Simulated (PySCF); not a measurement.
**C₂H₈N₂O₂Si₂: a tour of settings**

Which settings matter for C₂H₈N₂O₂Si₂ (`COC(=O)[SiH]1N[SiH2]N1`)?

The runs use PySCF 2.14.0, with density-fitted response routines of our own; the level of theory stands in each step. All values are computed, except where a source is named. Atoms count from 0, in the outputs and in this text.

### Step 1. The starting structure

16 atoms, charge 0, multiplicity 1; geometry from: GFN2-xTB.

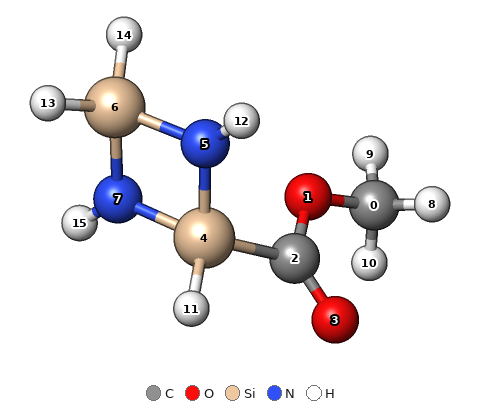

As it starts; carbon grey, oxygen red, silicon light orange, nitrogen blue, hydrogen white, atoms numbered; sticks join atoms by distance.

### Step 2. Nuclear shieldings: PBE0/pcSseg-1

Job settings and geometry (Å):

```
{"job": {"kind": "nmr", "xc": "PBE0", "basis": "pcSseg-1"}, "charge": 0, "multiplicity": 1}
C      2.923272     0.553262    -0.090596
O      1.517347     0.329696    -0.070067
C      1.097919    -0.883613     0.288026
O      1.849367    -1.781271     0.585915
Si    -0.806198    -1.021452     0.264534
N     -1.652498     0.252228     1.087003
Si    -2.526186     0.844386    -0.300325
N     -1.587385    -0.360218    -1.138533
H      3.321771     0.530239     0.925844
H      3.073803     1.533143    -0.536249
H      3.419513    -0.221736    -0.678763
H     -1.191396    -2.383674     0.622909
H     -1.713919     0.491551     2.058349
H     -3.952846     0.539257    -0.260452
H     -2.212126     2.220184    -0.666484
H     -1.568036    -0.633039    -2.102521
```

Method: GIAO PBE0/pcSseg-1 NMR shielding, non-relativistic, gas phase.

Run with:

```console
$ OMP_NUM_THREADS=1 python probes_run.py task.json out
```

This one command runs all jobs of the session in turn.

Log:

```text
coarse grid: 14680 points
cycle   1  E = -919.1075666301  dE =  1.272e+00  |g| = 1.021e+00  |ddm| = 3.761e+00
cycle   2  E = -918.7186069396  dE =  3.890e-01  |g| = 1.743e+00  |ddm| = 1.751e+00
cycle   3  E = -919.2913675855  dE = -5.728e-01  |g| = 3.016e-01  |ddm| = 1.208e+00
cycle   4  E = -919.3070060958  dE = -1.564e-02  |g| = 1.002e-01  |ddm| = 2.432e-01
cycle   5  E = -919.3087569860  dE = -1.751e-03  |g| = 1.726e-02  |ddm| = 6.725e-02
cycle   6  E = -919.3088188981  dE = -6.191e-05  |g| = 5.443e-03  |ddm| = 1.898e-02
cycle   7  E = -919.3088248031  dE = -5.905e-06  |g| = 1.579e-03  |ddm| = 4.920e-03
final grid: 133648 points
cycle   8  E = -919.3697542466  dE = -5.904e-06  |g| = 1.521e-02  |ddm| = 1.975e-02
cycle   9  E = -919.3696894540  dE =  6.479e-05  |g| = 2.411e-02  |ddm| = 2.341e-02
cycle  10  E = -919.3697948037  dE = -1.053e-04  |g| = 2.945e-03  |ddm| = 1.515e-02
cycle  11  E = -919.3697963447  dE = -1.541e-06  |g| = 4.159e-04  |ddm| = 1.767e-03
cycle  12  E = -919.3697963736  dE = -2.895e-08  |g| = 1.395e-04  |ddm| = 3.580e-04
cycle  13  E = -919.3697963780  dE = -4.390e-09  |g| = 2.472e-05  |ddm| = 1.133e-04
cycle  14  E = -919.3697963781  dE = -1.003e-10  |g| = 1.213e-05  |ddm| = 2.544e-05
converged SCF energy = -919.3697963781

GIAO shielding tensors (ppm)
atom      isotropic    diamagn.    paramagn.     s11        s22        s33       span
  0 C      134.898     242.591    -107.693    103.591    123.407    177.696     74.105
  1 O      122.126     403.002    -280.876    -93.904    216.402    243.880    337.784
  2 C       -1.032     257.084    -258.116   -100.352     22.074     75.182    175.534
  3 O     -175.988     402.367    -578.355   -542.057   -299.266    313.360    855.416
  4 Si     375.537     880.020    -504.484    332.221    385.732    408.658     76.436
  5 N      248.026     324.104     -76.077    203.978    254.418    285.683     81.705
  6 Si     361.920     880.633    -518.712    335.920    349.458    400.382     64.463
  7 N      247.700     324.327     -76.626    204.038    253.513    285.550     81.512
  8 H       27.933      28.254      -0.321     23.946     25.681     34.172     10.226
  9 H       27.902      28.820      -0.918     23.986     26.715     33.005      9.019
 10 H       27.447      28.246      -0.799     23.789     25.443     33.108      9.319
 11 H       26.064      28.415      -2.352     22.298     24.233     31.659      9.360
 12 H       31.842      32.723      -0.881     24.803     26.127     44.596     19.793
 13 H       25.816      28.035      -2.219     22.675     23.210     31.562      8.886
 14 H       25.840      30.119      -4.279     22.508     23.468     31.544      9.036
 15 H       31.846      32.870      -1.025     24.854     26.139     44.544     19.689
```

It took 41 s on 1 thread of Arm Neoverse V1, shared host; peak memory 0.89 GiB.

Shifts follow as δ = σ(reference) − σ, with reference shieldings (ppm) from runs at the same level and on the same kind of geometry: 1H TMS 31.72, 13C TMS 186.9, 29Si TMS 349.2, 15N NH3 267.7, 17O H2O 336.1. The references are single molecules in the gas phase, so shifts against H2O, NH3, PH3, H3PO4 or CFCl3 are not on the usual liquid scales and can be off by tens of ppm. Atoms listed in one row are averaged.

```csv
atoms,environment,σ (ppm),δ (ppm),δ scaled to CDCl3
C2,carbonyl carbon,-1.0,188.0,181.5
C0,methyl carbon bonded to O,134.9,52.0,48.9
H13,"hydrogen on a silicon bonded to 2 N, in a 4-membered ring",25.82,5.90,–
H14,"hydrogen on a silicon bonded to 2 N, in a 4-membered ring",25.84,5.88,–
H11,"hydrogen on a silicon bonded to C, 2 N, in a 4-membered ring",26.06,5.65,–
"H8, H9, H10",hydrogen on a methyl carbon bonded to O,27.76,3.96,3.84
"H12, H15","hydrogen on a nitrogen bonded to 2 Si, in a 4-membered ring",31.84,-0.13,–
O3,ester carbonyl oxygen,-176.0,512.1,–
O1,ester alkoxy oxygen,122.1,214.0,–
Si6,"silicon bonded to 2 N, 2 H, in a 4-membered ring",361.9,-12.8,–
Si4,"silicon bonded to C, 2 N, H, in a 4-membered ring",375.5,-26.4,–
"N5, N7","nitrogen bonded to 2 Si, H, in a 4-membered ring",247.9,19.9,–
```

The scaled column applies a straight-line fit of computed shieldings to shifts measured in CDCl3 (root-mean-square error 0.16 ppm for H, 1.9 ppm for C).

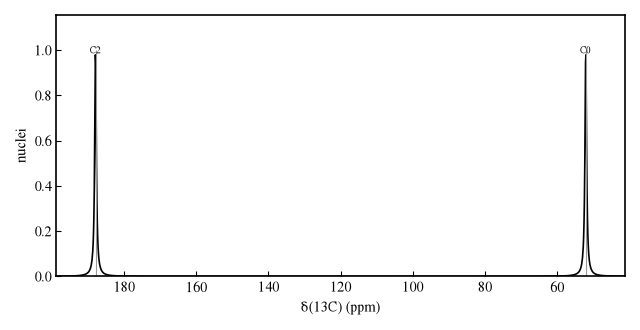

13C lines at the computed shifts, without couplings. Lines are broadened to a width of 0.54 ppm (Lorentzian).

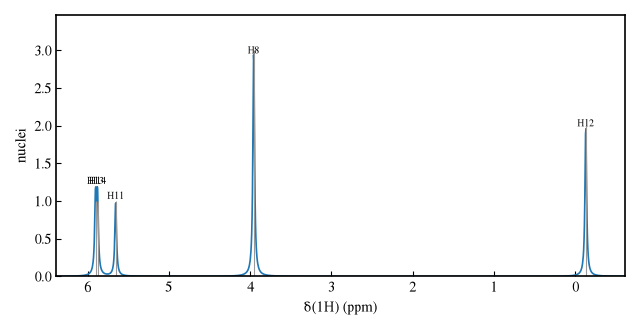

1H lines at the computed shifts, without couplings. Lines are broadened to a width of 0.02 ppm (Lorentzian).

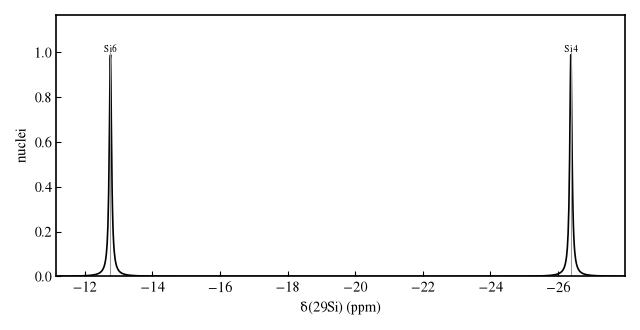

29Si lines at the computed shifts, without couplings. Lines are broadened to a width of 0.08 ppm (Lorentzian).

The run also stored atomic charges by several schemes (e):

```csv
atoms,Mulliken,IAO,Hirshfeld,ESP fit
C0,-0.04,-0.22,-0.04,-0.23
O1,-0.45,-0.32,-0.10,-0.34
C2,0.20,0.23,0.11,0.67
O3,-0.41,-0.45,-0.26,-0.56
Si4,1.05,1.13,0.42,0.61
"N5, N7",-0.80,-0.96,-0.35,-0.91
Si6,0.86,1.04,0.42,0.88
```

ESP fit charges:

C0 -0.23; O1 -0.34; C2 0.67; O3 -0.56; Si4 0.61; N5 -0.91; Si6 0.88; N7 -0.90; H8 0.14; H9 0.14; H10 0.14; H11 -0.10; H12 0.39; H13 -0.15; H14 -0.16; H15 0.38

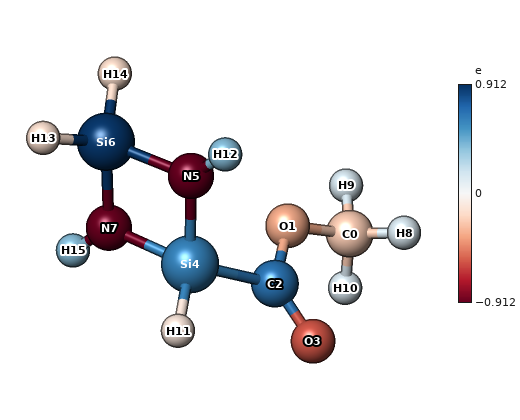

ESP fit charges, as colours on the atoms.

Mayer bond orders: C0–O1 0.86, O1–C2 1.06, C2–O3 1.87, C2–Si4 0.76, Si4–N5 0.95, N5–Si6 0.96, Si6–N7 0.96, N7–Si4 0.95.

Ring of atoms Si4, N5, Si6, N7: NICS(0) -7.6, NICS(1) -1.2, NICS(1)zz -0.4 ppm (means of both faces). The ring holds saturated atoms, so no π current runs round it: these values come from its σ bonds, any local π bonds and neighbouring rings, and say nothing of aromaticity.

Orbitals, density, ELF and potential are computed afterwards from the orbital file.

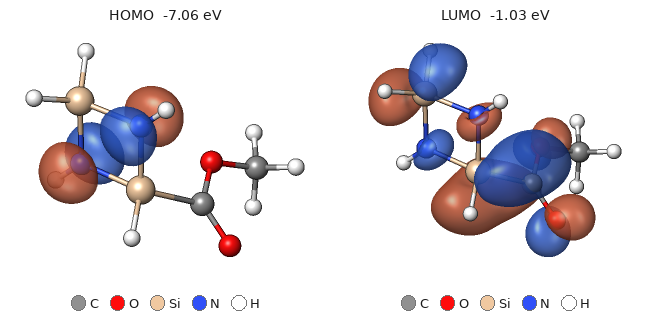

Frontier orbitals at PBE0/pcSseg-1; each surface holds 70 % of the orbital's density, blue and red mark the sign.

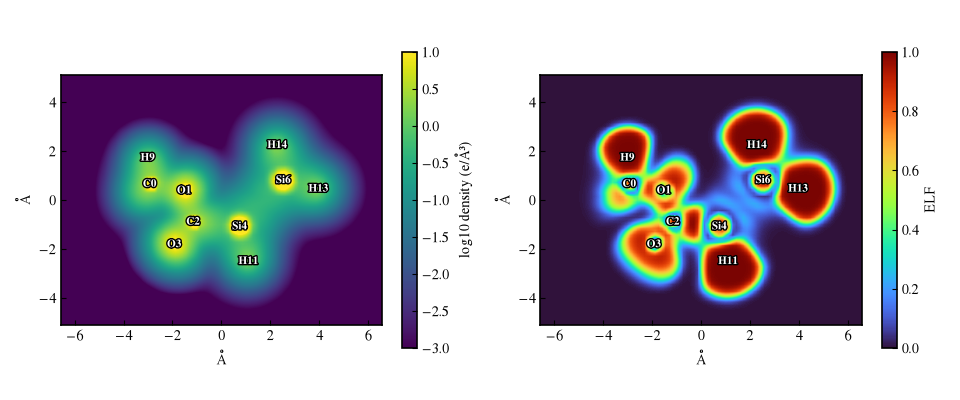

Density (left) and ELF (right) in a plane through or near 10 of the atoms.

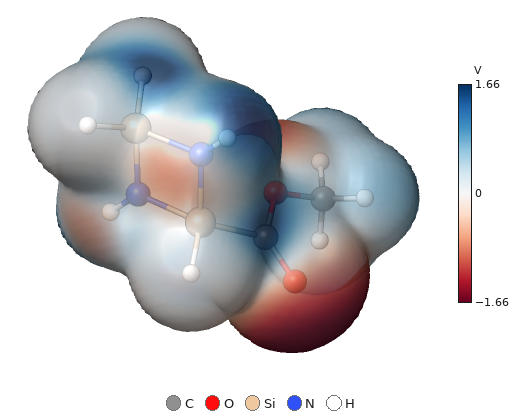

The potential that a unit positive charge feels on the 0.002 e/bohr³ surface, from -1.66 V near O3 to 1.61 V near Si6.

### Step 3. Ultraviolet spectrum: PBE0/def2-SVPD

Settings changed since step 2:

```diff
@@ -1,2 +1,2 @@
-{"job": {"kind": "nmr", "xc": "PBE0", "basis": "pcSseg-1"}, "charge": 0, "multiplicity": 1}
+{"job": {"kind": "uv", "xc": "PBE0", "basis": "def2-SVPD", "nstates": 6, "ntriplets": 2}, "charge": 0, "multiplicity": 1}
 C      2.923272     0.553262    -0.090596
```

Method: TDDFT PBE0/def2-SVPD, vertical, gas phase, core orbitals frozen in the response.

Log:

```text
coarse grid: 14680 points
cycle   1  E = -918.7020398876  dE =  1.215e+00  |g| = 9.764e-01  |ddm| = 5.917e+00
cycle   2  E = -918.2897389153  dE =  4.123e-01  |g| = 1.728e+00  |ddm| = 2.917e+00
cycle   3  E = -918.8821023257  dE = -5.924e-01  |g| = 2.759e-01  |ddm| = 1.968e+00
cycle   4  E = -918.8952875998  dE = -1.319e-02  |g| = 1.020e-01  |ddm| = 4.153e-01
cycle   5  E = -918.8972670207  dE = -1.979e-03  |g| = 1.353e-02  |ddm| = 1.214e-01
cycle   6  E = -918.8973091302  dE = -4.211e-05  |g| = 4.490e-03  |ddm| = 2.860e-02
cycle   7  E = -918.8973140239  dE = -4.894e-06  |g| = 8.275e-04  |ddm| = 7.353e-03
final grid: 133648 points
cycle   8  E = -919.0178521989  dE = -1.181e-05  |g| = 1.300e-02  |ddm| = 1.058e-01
cycle   9  E = -919.0177983646  dE =  5.383e-05  |g| = 2.107e-02  |ddm| = 3.689e-02
cycle  10  E = -919.0178840906  dE = -8.573e-05  |g| = 2.633e-03  |ddm| = 2.199e-02
cycle  11  E = -919.0178853956  dE = -1.305e-06  |g| = 3.886e-04  |ddm| = 3.016e-03
cycle  12  E = -919.0178854260  dE = -3.036e-08  |g| = 1.062e-04  |ddm| = 6.068e-04
cycle  13  E = -919.0178854286  dE = -2.655e-09  |g| = 1.961e-05  |ddm| = 1.731e-04
cycle  14  E = -919.0178854287  dE = -8.777e-11  |g| = 7.808e-06  |ddm| = 4.677e-05
converged SCF energy = -919.0178854287

Static polarisability (au): isotropic 92.591, principal 75.102 92.569 110.101

Singlet excitations
state   eV       nm        f      main configurations
  1   4.4483    278.7   0.00087   H-1->L 0.87
  2   4.7233    262.5   0.02020   H->L 0.98
  3   5.4547    227.3   0.00166   H-2->L 0.79, H-1->L 0.09, H-1->L+1 0.08
  4   6.2047    199.8   0.00449   H->L+1 0.97
  5   6.3564    195.1   0.00021   H-1->L+1 0.82, H-2->L 0.10
  6   6.5562    189.1   0.00030   H->L+2 0.84, H->L+3 0.09

Triplet excitations (Tamm-Dancoff, eV): 3.8558 4.5355
```

It took 67 s on 1 thread of Arm Neoverse V1, shared host; peak memory 0.97 GiB.

Frontier orbitals and where they lie:

```csv
orbital,eV,atoms
HOMO−3,-8.90,"O1 44 %, O3 28 %, C0 10 %"
HOMO−2,-8.20,"O3 32 %, N7 12 %, N5 12 %"
HOMO−1,-7.23,"O3 25 %, N5 18 %, Si4 10 %"
HOMO,-7.20,"N7 44 %, N5 34 %, Si6 6 %"
LUMO,-1.19,"C2 22 %, Si4 18 %, O3 18 %"
LUMO+1,0.32,"Si6 29 %, C2 13 %, H14 10 %"
LUMO+2,0.58,"Si6 23 %, Si4 18 %, C0 8 %"
```

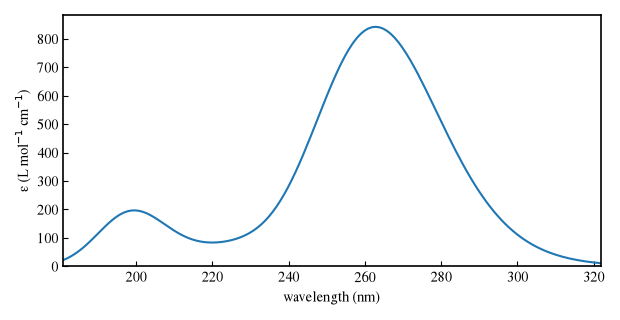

Absorption spectrum: each of the 6 states is a Gaussian band of 0.4 eV half-width at 1/e. Beyond the last state computed it falls off for lack of states.

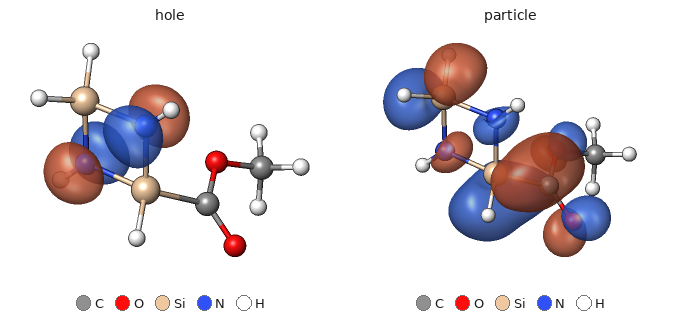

Leading natural transition orbitals of singlet state 2: the electron leaves the hole (left) for the particle orbital (right).

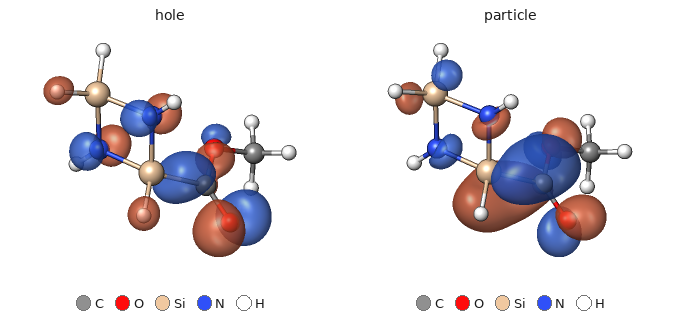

Leading natural transition orbitals of singlet state 1: the electron leaves the hole (left) for the particle orbital (right).

Further results of this job:

```csv
property,computed
dipole moment (D),2.14
polarisability (Å³),13.72
HOMO–LUMO gap (eV),6.01
−ε(HOMO) (eV),7.20
```

### Step 4. NMR shieldings: LDA/pcSseg-1

Settings changed since step 3:

```diff
@@ -1,2 +1,2 @@
-{"job": {"kind": "uv", "xc": "PBE0", "basis": "def2-SVPD", "nstates": 6, "ntriplets": 2}, "charge": 0, "multiplicity": 1}
+{"job": {"kind": "nmr", "xc": "LDA", "basis": "pcSseg-1", "pop": true, "scf": {"aux": "def2-universal-jkfit"}}, "charge": 0, "multiplicity": 1}
 C      2.923272     0.553262    -0.090596
```

Method: GIAO LDA/pcSseg-1 NMR shielding, non-relativistic, gas phase.

Log:

```text
final grid: 133648 points
cycle   1  E = -914.7474869957  dE =  1.188e+00  |g| = 1.180e+00  |ddm| = 3.829e+00
cycle   2  E = -913.5763121366  dE =  1.171e+00  |g| = 2.611e+00  |ddm| = 2.970e+00
cycle   3  E = -914.9421921991  dE = -1.366e+00  |g| = 6.109e-01  |ddm| = 2.365e+00
cycle   4  E = -915.0088983527  dE = -6.671e-02  |g| = 2.055e-01  |ddm| = 5.054e-01
cycle   5  E = -915.0160705248  dE = -7.172e-03  |g| = 5.620e-02  |ddm| = 1.677e-01
cycle   6  E = -915.0167860317  dE = -7.155e-04  |g| = 1.517e-02  |ddm| = 6.856e-02
cycle   7  E = -915.0168412892  dE = -5.526e-05  |g| = 3.740e-03  |ddm| = 1.780e-02
cycle   8  E = -915.0168434537  dE = -2.165e-06  |g| = 1.810e-03  |ddm| = 3.607e-03
cycle   9  E = -915.0168440870  dE = -6.333e-07  |g| = 3.230e-04  |ddm| = 1.569e-03
cycle  10  E = -915.0168441074  dE = -2.034e-08  |g| = 9.828e-05  |ddm| = 4.026e-04
cycle  11  E = -915.0168441090  dE = -1.646e-09  |g| = 5.815e-05  |ddm| = 1.306e-04
cycle  12  E = -915.0168441097  dE = -7.478e-10  |g| = 1.076e-05  |ddm| = 4.909e-05
converged SCF energy = -915.0168441097

GIAO shielding tensors (ppm)
atom      isotropic    diamagn.    paramagn.     s11        s22        s33       span
  0 C      130.641     243.886    -113.246     95.746    119.836    176.340     80.594
  1 O      103.894     401.813    -297.918   -113.526    190.365    234.844    348.371
  2 C       -5.824     256.749    -262.573    -98.638     16.509     64.657    163.295
  3 O     -173.227     402.949    -576.176   -520.531   -297.972    298.822    819.353
  4 Si     336.341     881.537    -545.197    284.078    355.362    369.583     85.505
  5 N      242.296     321.534     -79.238    196.418    249.971    280.498     84.080
  6 Si     319.569     882.003    -562.434    284.222    302.971    371.515     87.293
  7 N      241.919     321.807     -79.888    196.466    248.690    280.601     84.135
  8 H       27.418      27.888      -0.469     23.315     25.167     33.773     10.458
  9 H       27.374      28.476      -1.102     23.626     26.258     32.238      8.612
 10 H       26.887      27.911      -1.024     23.166     24.845     32.648      9.482
 11 H       25.029      28.159      -3.129     21.410     23.209     30.469      9.059
 12 H       31.365      32.017      -0.653     24.693     25.872     43.529     18.836
 13 H       24.659      27.595      -2.937     21.601     22.165     30.210      8.610
 14 H       24.714      29.563      -4.849     21.432     22.404     30.306      8.874
 15 H       31.370      32.168      -0.798     24.747     25.886     43.477     18.730
```

Run time: 28 s. Hardware: 1 thread of Arm Neoverse V1, shared host; peak memory 0.75 GiB.

This run: δ C2 189.1, C0 52.7, O3 517.5, O1 240.4, H13 6.62, H14 6.56 ppm.

### Step 5. TDDFT and polarisability: X3LYP/def2-SVPD

Settings changed since step 4:

```diff
@@ -1,2 +1,2 @@
-{"job": {"kind": "nmr", "xc": "LDA", "basis": "pcSseg-1", "pop": true, "scf": {"aux": "def2-universal-jkfit"}}, "charge": 0, "multiplicity": 1}
+{"job": {"kind": "uv", "xc": "X3LYP", "basis": "def2-SVPD", "nstates": 3, "ntriplets": 5, "tda": true, "scf": {"conv": 1e-08}}, "charge": 0, "multiplicity": 1}
 C      2.923272     0.553262    -0.090596
```

Method: TDA X3LYP/def2-SVPD, vertical, gas phase, core orbitals frozen in the response.

Log:

```text
final grid: 133648 points
cycle   1  E = -919.2242694021  dE =  1.230e+00  |g| = 1.067e+00  |ddm| = 6.064e+00
cycle   2  E = -918.6568039720  dE =  5.675e-01  |g| = 1.968e+00  |ddm| = 3.382e+00
cycle   3  E = -919.4359929884  dE = -7.792e-01  |g| = 3.131e-01  |ddm| = 2.367e+00
cycle   4  E = -919.4523409495  dE = -1.635e-02  |g| = 1.268e-01  |ddm| = 4.496e-01
cycle   5  E = -919.4553817218  dE = -3.041e-03  |g| = 1.646e-02  |ddm| = 1.491e-01
cycle   6  E = -919.4554449271  dE = -6.321e-05  |g| = 5.732e-03  |ddm| = 3.208e-02
cycle   7  E = -919.4554527082  dE = -7.781e-06  |g| = 1.112e-03  |ddm| = 8.858e-03
cycle   8  E = -919.4554528888  dE = -1.806e-07  |g| = 6.315e-04  |ddm| = 2.030e-03
cycle   9  E = -919.4554529710  dE = -8.219e-08  |g| = 1.003e-04  |ddm| = 7.412e-04
cycle  10  E = -919.4554529731  dE = -2.098e-09  |g| = 3.870e-05  |ddm| = 2.163e-04
converged SCF energy = -919.4554529731

Static polarisability (au): isotropic 93.314, principal 75.708 93.406 110.828

Singlet excitations
state   eV       nm        f      main configurations
  1   4.4290    279.9   0.00146   H-1->L 0.91
  2   4.5872    270.3   0.02157   H->L 0.99
  3   5.3639    231.1   0.00226   H-2->L 0.83

Triplet excitations (Tamm-Dancoff, eV): 3.8692 4.4033 5.0923 5.2620 5.8403
```

It took 43 s on 1 thread of Arm Neoverse V1, shared host; peak memory 0.9 GiB.

This run: HOMO -6.99 eV, LUMO -1.31 eV; lowest singlet 4.43 eV.

[end of part 1 of 2]
